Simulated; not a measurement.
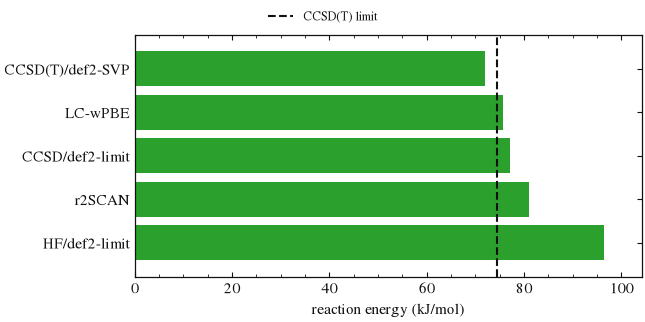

Electronic reaction energy of SiH₂F₂ (F[SiH2]F) + CH₅N (CN) → CH₆FNSi (CN[SiH2]F) + HF (F) (SMILES in brackets) at several levels (functionals in def2-TZVPP unless a basis is named), isolated molecules at PBE0-D4 triple-zeta geometries, minima by their frequencies, no zero-point or thermal terms. The line is frozen-core CCSD(T) at the basis limit (MP2 extrapolated from triple and quadruple zeta, plus CCSD(T) less MP2 in a smaller set). The distance of CCSD(T)/def2-SVP to the limit includes basis error.

What range do the values span, the line included?

Answer. From 71.9 kJ/mol (CCSD(T)/def2-SVP) to 96.5 kJ/mol (HF/def2-limit).

Which level comes closest to the line (CCSD(T) limit), and which misses most?

Answer. Closest LC-wPBE (75.7 kJ/mol), against 74.5 kJ/mol; farthest HF/def2-limit (96.5 kJ/mol).

Caveats: one conformer of each flexible molecule.
